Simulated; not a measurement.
**Ti started in the widest void in perovskite CaTiO3, 41 atoms, charge 0**

Wanted: geometry and frontier levels of the defect cell, compared across PBEsol and HSE06.

Program: an electronic-structure code, PAW, plane waves. These are calculated values, not measurements.

**1. The starting cell**

41 atoms (8 Ca, 9 Ti, 24 O); a = 7.683 Å, b = 7.683 Å, c = 7.683 Å, α = 90.00°, β = 90.00°, γ = 90.00°. All atoms were shaken off their sites by about 0.02 Å along each axis. Defect site 1: (0.250, 0.500, 0.500).

The runs, in order: (2) PBEsol relaxation at the single k point (¼, ¼, ¼), on 8 threads of Intel Xeon Platinum 8488C; (3) HSE06 single point at the single k point (¼, ¼, ¼), on 8 threads of Intel Xeon Platinum 8488C.

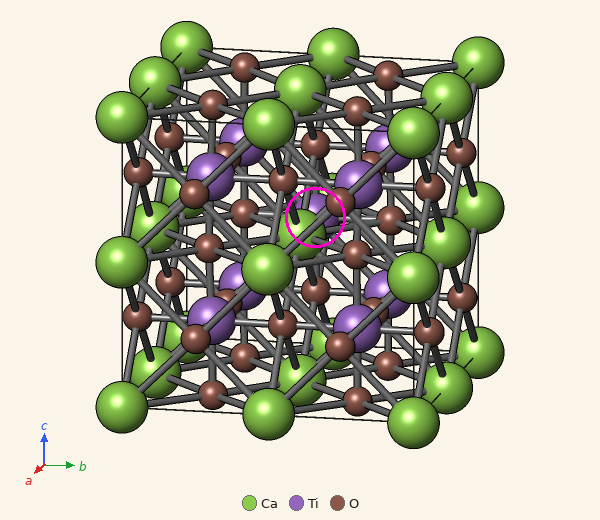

The starting cell, seen slightly off an axis (calcium green, titanium purple, oxygen brown). Rings mark the defect. Atoms on faces are repeated.

**2. PBEsol relaxation in the fixed cell**

Contents of in.yaml:

```yaml
crystal:
  lattice:
    - [7.682614, 0.000000, 0.000000]
    - [0.000000, 7.682614, 0.000000]
    - [0.000000, 0.000000, 7.682614]
  atoms:
    - { symbol: Ca, position: [0.997749, 0.999014, 0.998997] }
    - { symbol: Ca, position: [0.003579, 0.999742, 0.500606] }
    - { symbol: Ca, position: [0.998915, 0.502418, 0.002462] }
    - { symbol: Ca, position: [0.997301, 0.498280, 0.501617] }
    - { symbol: Ca, position: [0.499250, 0.002348, 0.998576] }
    - { symbol: Ca, position: [0.503587, 0.996242, 0.499836] }
    - { symbol: Ca, position: [0.501866, 0.500400, 0.998696] }
    - { symbol: Ca, position: [0.498450, 0.499343, 0.499484] }
    - { symbol: Ti, position: [0.243468, 0.247592, 0.248908] }
    - { symbol: Ti, position: [0.251647, 0.251979, 0.747041] }
    - { symbol: Ti, position: [0.250745, 0.746660, 0.248458] }
    - { symbol: Ti, position: [0.247752, 0.751601, 0.751204] }
    - { symbol: Ti, position: [0.751521, 0.252274, 0.252738] }
    - { symbol: Ti, position: [0.746252, 0.248211, 0.746760] }
    - { symbol: Ti, position: [0.750343, 0.751723, 0.251437] }
    - { symbol: Ti, position: [0.748067, 0.756080, 0.747793] }
    - { symbol: Ti, position: [0.249928, 0.497228, 0.499681] }
    - { symbol: O, position: [0.249956, 0.253828, 0.003147] }
    - { symbol: O, position: [0.250186, 0.253695, 0.500803] }
    - { symbol: O, position: [0.251723, 0.746457, 0.002084] }
    - { symbol: O, position: [0.249869, 0.756204, 0.503266] }
    - { symbol: O, position: [0.747188, 0.254998, 0.995049] }
    - { symbol: O, position: [0.749562, 0.241519, 0.501526] }
    - { symbol: O, position: [0.748063, 0.751300, 0.999451] }
    - { symbol: O, position: [0.751558, 0.748736, 0.506956] }
    - { symbol: O, position: [0.998552, 0.252302, 0.248488] }
    - { symbol: O, position: [0.999765, 0.247975, 0.748289] }
    - { symbol: O, position: [0.000823, 0.748641, 0.249376] }
    - { symbol: O, position: [0.997757, 0.748446, 0.746405] }
    - { symbol: O, position: [0.502584, 0.250335, 0.250556] }
    - { symbol: O, position: [0.496713, 0.246231, 0.754017] }
    - { symbol: O, position: [0.501239, 0.752737, 0.246980] }
    - { symbol: O, position: [0.498445, 0.743830, 0.749952] }
    - { symbol: O, position: [0.252210, 0.000662, 0.249540] }
    - { symbol: O, position: [0.250784, 0.997290, 0.748731] }
    - { symbol: O, position: [0.253140, 0.499530, 0.246656] }
    - { symbol: O, position: [0.250044, 0.497991, 0.749682] }
    - { symbol: O, position: [0.750941, 0.999060, 0.251518] }
    - { symbol: O, position: [0.749868, 0.001549, 0.749347] }
    - { symbol: O, position: [0.752304, 0.496831, 0.250967] }
    - { symbol: O, position: [0.752945, 0.499070, 0.749598] }
  symmetry: { detect: false }
kpoints:
  mp_grid: { grid: [1, 1, 1], shift: [0.25, 0.25, 0.25] }
hamiltonian:
  xc: pbesol
scf:
  occupations: { method: fermi_dirac, width: 0.01 }
relax:
  f_tol: 0.03
  max_steps: 80
  escape_saddle: false
  adjacent_minimum: "off"
output:
  forces: true
  eigenvalues: true
  populations: true
```

On the command line:

```
$ dft run in.yaml --threads 8 --pin off --max-ram 13300MiB --runs-dir r --events-out ev --progress --plain
```

Output:

```text
Pseudopotentials: kind: paw
Functional definition: PBEsol
  exchange = pbesol_x
  correlation = pbesol_c
Crystal: 41 atoms, lattice volume = 453.448 Å³
Basis set: ecut = 420 eV, 8829 PW (Γ), exchange–correlation on 108×108×108 points (8 copies of the dense FFT grid, shifted against one another)
Bands: 207, of which v1, the nominal top of the filled ones, is band 166 counted from 1 (165 counted from 0)
Symmetry: 1 space group operations
k-points: 1
Non-local potential: Ca, projectors of the file, l = 0: 3, l = 1: 2, l = 2: 2
Non-local potential: Ti, projectors of the file, l = 0: 3, l = 1: 2, l = 2: 3, l = 3: 1
Non-local potential: O, projectors of the file, l = 0: 2, l = 1: 2, l = 2: 1
PAW form: soft (Blöchl's): semilocal exchange-correlation on the pseudo side does not see the compensation charge
PAW frozen core: Ca, regenerated for the run's functional, and the local potential with it (the file was generated under x = pbe(κ = 0.804, μ = 0.2195149727645171), c = pbe(β = 0.06672455060314922))
PAW frozen core: Ti, regenerated for the run's functional, and the local potential with it (the file was generated under x = pbe(κ = 0.804, μ = 0.2195149727645171), c = pbe(β = 0.06672455060314922))
PAW frozen core: O, regenerated for the run's functional, and the local potential with it (the file was generated under x = pbe(κ = 0.804, μ = 0.2195149727645171), c = pbe(β = 0.06672455060314922))
PAW one-centre angular grid: Ca, 110 points (default); XC on 64 Gauss nodes
PAW one-centre angular grid: Ti, 590 points (default); XC on 64 Gauss nodes
PAW one-centre angular grid: O, 110 points (default); XC on 64 Gauss nodes
Initial density: superposition of atomic densities (neutral atoms: chi_scale 0, normalization atom), corrected by the library's trained network
Initial wavefunctions: pseudopotential atomic-orbital guess
Functional: x = pbesol(κ = 0.804, μ = 0.12345679012345678), c = pbesol(β = 0.046)
SCF iter   1: F=—  HF=-50132.693429 eV  |F-HF|=—  |Δ(HF+E_count)|=         —  Δρ=3.00e-2  dr2=7.22e0  ethr=1.77e-3  ⟨swp⟩=6.0  Hψ=893  notcnv=0  defer=12
preconditioner: auto → Resta (q_TF=auto, 2.590 Å⁻¹)  ε∞=5.3  [insulator: Δε(μ)=0.417 eV  Ē_g=13.186 eV  σ=0.010 eV  W_gap=1.00  n_scr=146 (ndim 8)  ℏωp=27.2 eV  f_vac=0.002  D(μ)=0.00/eV (n_scr^D=0)  ε∞_Penn≈5.3]
SCF iter   2: F=—  HF=-50131.750681 eV  |F-HF|=—  |Δ(HF+E_count)|=   9.43e-1  Δρ=7.65e-3  dr2=3.44e-1  ethr=1.77e-3  ⟨swp⟩=3.0  Hψ=251  notcnv=0  defer=32
SCF iter   3: F=—  HF=-50131.706623 eV  |F-HF|=—  |Δ(HF+E_count)|=   4.41e-2  Δρ=5.27e-3  dr2=2.01e-1  ethr=1.04e-4  ⟨swp⟩=2.0  Hψ=248  notcnv=0  defer=34
SCF iter   4: F=—  HF=-50131.717704 eV  |F-HF|=—  |Δ(HF+E_count)|=   1.11e-2  Δρ=1.40e-2  dr2=1.60e0  ethr=6.04e-5  ⟨swp⟩=3.0  Hψ=255  notcnv=0  defer=34  recentre
SCF iter   5: F=—  HF=-50131.706458 eV  |F-HF|=—  |Δ(HF+E_count)|=   1.12e-2  Δρ=6.54e-3  dr2=3.16e-1  ethr=6.04e-5  ⟨swp⟩=3.0  Hψ=183  notcnv=0  defer=34
SCF iter   6: F=—  HF=-50131.692051 eV  |F-HF|=—  |Δ(HF+E_count)|=   1.44e-2  Δρ=3.81e-3  dr2=9.57e-2  ethr=6.04e-5  ⟨swp⟩=2.0  Hψ=240  notcnv=0  defer=34
SCF iter   7: F=—  HF=-50131.688784 eV  |F-HF|=—  |Δ(HF+E_count)|=   3.27e-3  Δρ=2.23e-3  dr2=2.73e-2  ethr=2.88e-5  ⟨swp⟩=2.0  Hψ=182  notcnv=0  defer=34
SCF iter   8: F=—  HF=-50131.688544 eV  |F-HF|=—  |Δ(HF+E_count)|=   2.40e-4  Δρ=2.14e-3  dr2=3.65e-2  ethr=8.23e-6  ⟨swp⟩=2.0  Hψ=174  notcnv=0  defer=34
SCF iter   9: F=—  HF=-50131.687779 eV  |F-HF|=—  |Δ(HF+E_count)|=   7.65e-4  Δρ=3.33e-4  dr2=7.63e-4  ethr=8.23e-6  ⟨swp⟩=2.0  Hψ=174  notcnv=0  defer=34
SCF iter  10: F=—  HF=-50131.686687 eV  |F-HF|=—  |Δ(HF+E_count)|=   1.09e-3  Δρ=3.16e-4  dr2=7.05e-4  ethr=2.30e-7  ⟨swp⟩=2.0  Hψ=364  notcnv=0  defer=34
SCF iter  11: F=—  HF=-50131.686677 eV  |F-HF|=—  |Δ(HF+E_count)|=   1.03e-5  Δρ=2.29e-4  dr2=3.70e-4  ethr=2.12e-7  ⟨swp⟩=1.0  Hψ=173  notcnv=0  defer=34
SCF iter  12: F=—  HF=-50131.686670 eV  |F-HF|=—  |Δ(HF+E_count)|=   6.22e-6  Δρ=1.37e-4  dr2=1.31e-4  ethr=1.12e-7  ⟨swp⟩=2.0  Hψ=174  notcnv=0  defer=34
SCF iter  13: F=—  HF=-50131.686667 eV  |F-HF|=—  |Δ(HF+E_count)|=   3.14e-6  Δρ=5.66e-5  dr2=2.27e-5  ethr=6.78e-9  ⟨swp⟩=15.0  Hψ=1179  notcnv=0
SCF iter  14: F=-50131.686665 eV  HF=-50131.686667 eV  |F-HF|=2.16e-6  |Δ(HF+E_count)|=   5.88e-7  Δρ=1.76e-5  dr2=2.36e-6  ethr=6.78e-9  ⟨swp⟩=3.0  Hψ=378  notcnv=0
SCF 1 converged in 14 iterations: F = -50131.686665 eV  dr2 = 2.36e-6
relax step   1: F+E_penalty+E_count = -50131.68666452 eV  Δ(F+E_penalty+E_count) = +0.000e0 eV  max|allowed force component| = 8.632e0 eV/Å  Δτ_max = 0.0000 Å  (14 SCF iters, dr2 threshold 2.25e-5 eV, accepted)
[... from here on, the SCF cycles and remarks between the steps are left out ...]
relax step   2: F+E_penalty+E_count = -50134.43919388 eV  Δ(F+E_penalty+E_count) = -2.753e0 eV  max|allowed force component| = 3.651e0 eV/Å  Δτ_max = 0.1969 Å  (15 SCF iters, dr2 threshold 1.00e-4 eV, accepted)
relax step   3: F+E_penalty+E_count = -50136.47520590 eV  Δ(F+E_penalty+E_count) = -2.036e0 eV  max|allowed force component| = 4.749e0 eV/Å  Δτ_max = 0.1952 Å  (13 SCF iters, dr2 threshold 1.00e-4 eV, accepted)
relax step   4: F+E_penalty+E_count = -50137.41013514 eV  Δ(F+E_penalty+E_count) = -9.349e-1 eV  max|allowed force component| = 1.039e0 eV/Å  Δτ_max = 0.1906 Å  (8 SCF iters, dr2 threshold 1.00e-4 eV, accepted)
relax step   5: F+E_penalty+E_count = -50137.89075213 eV  Δ(F+E_penalty+E_count) = -4.806e-1 eV  max|allowed force component| = 5.142e-1 eV/Å  Δτ_max = 0.2000 Å  (6 SCF iters, dr2 threshold 6.75e-5 eV, accepted)
relax step   6: F+E_penalty+E_count = -50138.19367015 eV  Δ(F+E_penalty+E_count) = -3.029e-1 eV  max|allowed force component| = 1.225e0 eV/Å  Δτ_max = 0.1951 Å  (6 SCF iters, dr2 threshold 1.65e-5 eV, accepted)
relax step   7: F+E_penalty+E_count = -50138.59007749 eV  Δ(F+E_penalty+E_count) = -3.964e-1 eV  max|allowed force component| = 1.425e0 eV/Å  Δτ_max = 0.1650 Å  (6 SCF iters, dr2 threshold 1.00e-4 eV, accepted)
relax step   8: F+E_penalty+E_count = -50139.41683612 eV  Δ(F+E_penalty+E_count) = -8.268e-1 eV  max|allowed force component| = 7.162e-1 eV/Å  Δτ_max = 0.2000 Å  (7 SCF iters, dr2 threshold 1.00e-4 eV, accepted)
relax step   9: F+E_penalty+E_count = -50139.80728622 eV  Δ(F+E_penalty+E_count) = -3.905e-1 eV  max|allowed force component| = 3.310e-1 eV/Å  Δτ_max = 0.2000 Å  (7 SCF iters, dr2 threshold 1.00e-4 eV, accepted)
relax step  10: F+E_penalty+E_count = -50139.94169835 eV  Δ(F+E_penalty+E_count) = -1.344e-1 eV  max|allowed force component| = 2.326e-1 eV/Å  Δτ_max = 0.1250 Å  (6 SCF iters, dr2 threshold 2.34e-5 eV, accepted)
relax step  11: F+E_penalty+E_count = -50139.75541704 eV  Δ(F+E_penalty+E_count) = +1.863e-1 eV  max|allowed force component| = 9.183e-1 eV/Å  Δτ_max = 0.1761 Å  (8 SCF iters, dr2 threshold 1.16e-5 eV, rejected (line search))
relax step  12: F+E_penalty+E_count = -50139.95292876 eV  Δ(F+E_penalty+E_count) = -1.123e-2 eV  max|allowed force component| = 2.842e-1 eV/Å  Δτ_max = 0.0699 Å  (8 SCF iters, accepted)
relax step  13: F+E_penalty+E_count = -50139.99492399 eV  Δ(F+E_penalty+E_count) = -4.200e-2 eV  max|allowed force component| = 1.176e-1 eV/Å  Δτ_max = 0.0745 Å  (6 SCF iters, dr2 threshold 3.99e-5 eV, accepted)
relax step  14: F+E_penalty+E_count = -50139.99999709 eV  Δ(F+E_penalty+E_count) = -5.073e-3 eV  max|allowed force component| = 4.964e-2 eV/Å  Δτ_max = 0.0231 Å  (6 SCF iters, dr2 threshold 2.37e-6 eV, accepted)
relax step  15: F+E_penalty+E_count = -50140.00178516 eV  Δ(F+E_penalty+E_count) = -1.788e-3 eV  max|allowed force component| = 2.519e-2 eV/Å  Δτ_max = 0.0180 Å  (7 SCF iters, accepted)
SCF converged after 7 iterations
Free energy (F): -50140.001785 eV
Harris-Foulkes:  -50140.001785 eV  (|F-HF|=1.73e-9)
Internal energy: -50140.001785 eV  (E = F + TS)
E sigma→0 (E₀):  -50140.001785 eV
Entropy (-TS):   -0.000000 eV (-0.000 meV/atom)
Fermi energy:    12.258670 eV
--- Per-component energies (eV) ---
  E_band       = -2176.698019
  E_kinetic    = 8925.142290
  E_local      = -19838.113563  (includes V_loc(G=0)·N_el)
  E_nonlocal   = 1723.483505
  E_hartree    = 7322.517793
  E_xc         = -3739.653167
  E_vxc        = -4746.261357  (∫ρ·V_xc dr)
  E_paw        = -19538.772559  (= ΣΔE_a)
  E_vpaw       = -2886.040568  (= ΣTr[D̂ρ^β])
  E_aug_tail   = 0.059790  (compensation charges beyond the density's cutoff)
  E_ewald      = -24997.717599
  E_core_change = 3.051723  (= ΣΔE_core)
  E_smearing   = -0.000000  (= −TS)
  E_closure    = 0.000000  (closes the sum)
  Σ components = -50140.001785   (vs F -50140.001785, Δ=0.00e0)
--- Forces (eV/Å), atoms counted from 1 ---
  atom   1  Ca    -0.00152013    -0.00094008    -0.00560787
  atom   2  Ca    -0.00480309     0.00275359     0.00374027
  atom   3  Ca     0.00371776    -0.00453733     0.00139210
  atom   4  Ca    -0.00432612    -0.00176009    -0.00107809
  atom   5  Ca     0.00096787    -0.00365183     0.00242159
  atom   6  Ca     0.00142011    -0.00128848    -0.00106821
  atom   7  Ca    -0.00083032     0.00737072    -0.00048238
  atom   8  Ca    -0.02519389    -0.00239406     0.00238244
  atom   9  Ti     0.00015633     0.01330937     0.00664590
  atom  10  Ti     0.00939702     0.00219749     0.01191598
  atom  11  Ti    -0.01701521    -0.00204808     0.00448198
  atom  12  Ti     0.00963037    -0.00520472    -0.00283392
  atom  13  Ti     0.00706940     0.00624685     0.00635625
  atom  14  Ti     0.00478570    -0.00737078    -0.01838073
  atom  15  Ti    -0.00885542    -0.00182152     0.01026596
  atom  16  Ti    -0.01483464    -0.00514301    -0.00590748
  atom  17  Ti     0.02424677     0.01278284    -0.01166509
  atom  18  O     -0.00237117     0.00194978    -0.00575128
  atom  19  O     -0.00156500     0.00374084     0.00920343
  atom  20  O     -0.00518020    -0.00852373    -0.00157565
  atom  21  O     -0.00132526     0.00148274    -0.00514168
  atom  22  O     -0.00536668     0.00806337     0.00185097
  atom  23  O     -0.00653818    -0.00008790     0.00539544
  atom  24  O      0.00408656    -0.00131971    -0.00184720
  atom  25  O      0.00565970     0.00082824    -0.00224589
  atom  26  O     -0.00163752    -0.00363857    -0.00019876
  atom  27  O     -0.00186873     0.00032614    -0.00129469
  atom  28  O      0.00566152    -0.00269812    -0.00205345
  atom  29  O     -0.00656326     0.00361831     0.00302811
  atom  30  O      0.00790872     0.00337464    -0.00409772
  atom  31  O      0.00586774    -0.00090079     0.00439726
  atom  32  O     -0.00730043    -0.00708758     0.00738255
  atom  33  O      0.00013305     0.00527835    -0.00022480
  atom  34  O      0.00237045    -0.00133910    -0.00271337
  atom  35  O      0.00032974     0.00342594    -0.00755604
  atom  36  O      0.00409737    -0.00952885     0.00232044
  atom  37  O      0.00519009    -0.00930205    -0.00305515
  atom  38  O      0.00083737    -0.00003351    -0.00279718
  atom  39  O      0.00606142     0.00156402     0.00602686
  atom  40  O      0.00815907    -0.00741822    -0.01226408
  atom  41  O     -0.00066277     0.00971758     0.01064542
  max |Σ_I F_I| component: 1.23e-5 eV/Å
--- Band table (eV) ---
  k-point 0: bands = [... 154 lower levels ..., "8.7233", "8.7487", "8.7795", "8.8589", "8.8980", "8.9545", "9.0456", "9.0846", "9.1525", "9.2072", "12.0489", "12.0867", "12.4305", "12.5807", "12.6096", "12.6409", "12.7084", "13.0396", "13.1811", "13.2081", "13.2341", "13.2646", "13.3057", "13.3806", ... 29 higher levels ...]
--- Relaxed structure (15 steps of the walk, 14 accepted, 0 SCFs on fresh bases) ---
  F+E_penalty+E_count = -50140.00178516 eV   max|allowed force component| = 2.519e-2 eV/Å
  atoms:
    - { symbol: Ca, position: [1.008298161483935, 0.9817991314677497, 0.9935986617223086] }
    - { symbol: Ca, position: [-0.007622793514222598, 0.9951023032038694, 0.47806394935331536] }
[... 1 atom left out ...]
    - { symbol: Ca, position: [0.9232029016607922, 0.4847744051245296, 0.46577249291385386] }
[... 3 atoms left out ...]
    - { symbol: Ca, position: [0.576570535274132, 0.5151628456380422, 0.5341788778526961] }
[... 1 atom left out ...]
    - { symbol: Ti, position: [0.2529534397351321, 0.25079928748111097, 0.74851542947984] }
    - { symbol: Ti, position: [0.24700844113350928, 0.7487163876291818, 0.25122217955618326] }
[... 5 atoms left out ...]
    - { symbol: Ti, position: [0.24973668901560234, 0.4995039439380609, 0.4999165625895974] }
[... 1 atom left out ...]
    - { symbol: O, position: [0.18762592059856648, 0.24923900250905326, 0.4949885698436602] }
[... 1 atom left out ...]
    - { symbol: O, position: [0.3124885931384607, 0.7496967161898499, 0.5048434040956319] }
[... 14 atoms left out ...]
    - { symbol: O, position: [0.30914578799013964, 0.49472967419881103, 0.25633716691411174] }
    - { symbol: O, position: [0.1901290080603172, 0.504904217328354, 0.7432814175454436] }
[... 4 atoms left out; the next input holds them all, rounded ...]
--- Löwdin populations: 41 sites ---
  site symbol       q [e]
     0     Ca      8.2944
     1     Ca      8.2949
     2     Ca      8.2950
     3     Ca      8.2978
     4     Ca      8.2944
     5     Ca      8.2949
     6     Ca      8.2950
     7     Ca      8.2979
     8     Ti     10.8726
     9     Ti     10.8981
    10     Ti     10.8973
    11     Ti     10.8717
    12     Ti     10.8373
    13     Ti     10.8447
    14     Ti     10.8447
    15     Ti     10.8373
    16     Ti     11.4108
    17      O      6.8228
    18      O      6.7819
    19      O      6.8219
    20      O      6.7826
    21      O      6.8198
    22      O      6.9249
    23      O      6.8197
    24      O      6.9254
    25      O      6.8862
    26      O      6.8516
    27      O      6.8639
    28      O      6.8382
    29      O      6.8387
    30      O      6.8633
    31      O      6.8514
    32      O      6.8865
    33      O      6.8262
    34      O      6.8258
    35      O      6.7669
    36      O      6.7669
    37      O      6.8192
    38      O      6.8196
    39      O      6.9355
    40      O      6.9349
  spilling = 0.009179 (of n_electrons = 332.000000)
```

Wall time 40 s (8 threads of Intel Xeon Platinum 8488C, shared host); peak memory 0.98 GiB.

Step by step:

| accepted step | energy change (eV) | largest force component (eV/Å) | SCF cycles |
| --- | --- | --- | --- |
| 1 | 0.000 | 8.632 | 14 |
| 2 | -2.753 | 3.651 | 15 |
| 3 | -4.789 | 4.749 | 13 |
| 4 | -5.723 | 1.039 | 8 |
| 5 | -6.204 | 0.514 | 6 |
| 6 | -6.507 | 1.225 | 6 |
| 7 | -6.903 | 1.425 | 6 |
| 8 | -7.730 | 0.716 | 7 |
| 9 | -8.121 | 0.331 | 7 |
| 10 | -8.255 | 0.233 | 6 |
| 11 | -8.266 | 0.284 | 8 |
| 12 | -8.308 | 0.118 | 6 |
| 13 | -8.313 | 0.050 | 6 |
| 14 | -8.315 | 0.025 | 7 |

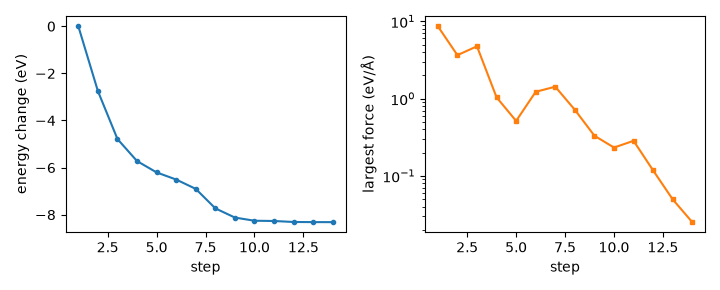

Energy and largest force component along the relaxation.

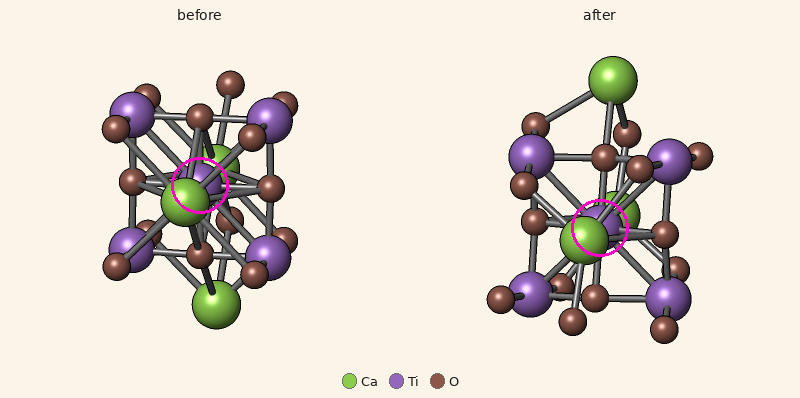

The atoms within about 4 Å of the defect, before and after. The placed atom is ringed.

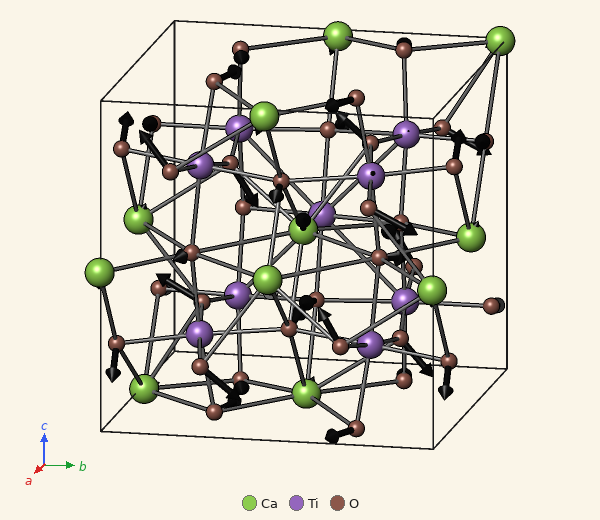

The relaxed cell; black arrows show the larger shifts of the atoms, drawn 3 times longer.

Distances from the placed atom Ti17:

```csv
atom,before (Å),after (Å),own shift (Å)
O37,1.921,1.925,0.466
O36,1.944,1.927,0.438
O19,1.871,1.981,0.484
O21,1.990,1.982,0.484
Ca4,1.941,2.525,0.641
Ca8,1.909,2.528,0.668
Ti10,2.676,2.702,0.018
Ti11,2.720,2.705,0.039
```

Top filled level 12.087 eV, lowest empty level 12.430 eV: 0.34 eV apart at the single k point (¼, ¼, ¼).

(Continued in part 2 of 2.)
